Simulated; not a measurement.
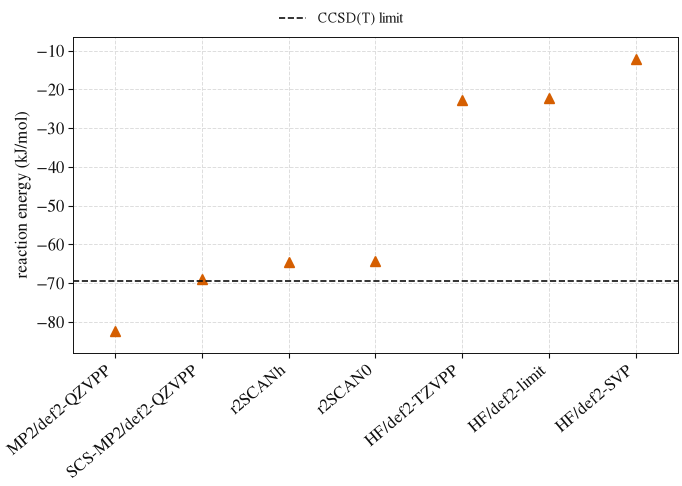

Electronic reaction energy of C₂H₇BO (CBCO) + H₂S (S) → C₂H₇BS (CBCS) + H₂O (O) (SMILES in brackets) at several levels (functionals in def2-TZVPP unless a basis is named), isolated molecules at PBE0-D4 triple-zeta geometries, minima by their frequencies, no zero-point or thermal terms. The line is frozen-core CCSD(T) at the basis limit (MP2 extrapolated from triple and quadruple zeta, plus CCSD(T) less MP2 in a smaller set). The distance of MP2/def2-QZVPP, SCS-MP2/def2-QZVPP and HF/def2-SVP to the limit includes basis error.

**What range do the values span, the line included?**

From −82.3 kJ/mol (MP2/def2-QZVPP) to −12.2 kJ/mol (HF/def2-SVP).

**Give the values.**

```
             level  kJ/mol  less CCSD(T) limit
    MP2/def2-QZVPP   −82.3               −12.9
SCS-MP2/def2-QZVPP   −68.9                 0.5
           r2SCANh   −64.6                 4.8
           r2SCAN0   −64.2                 5.2
     HF/def2-TZVPP   −22.8                46.6
     HF/def2-limit   −22.3                47.1
       HF/def2-SVP   −12.2                57.2
     CCSD(T) limit   −69.4                 0.0
```

Note: one conformer of each flexible molecule.
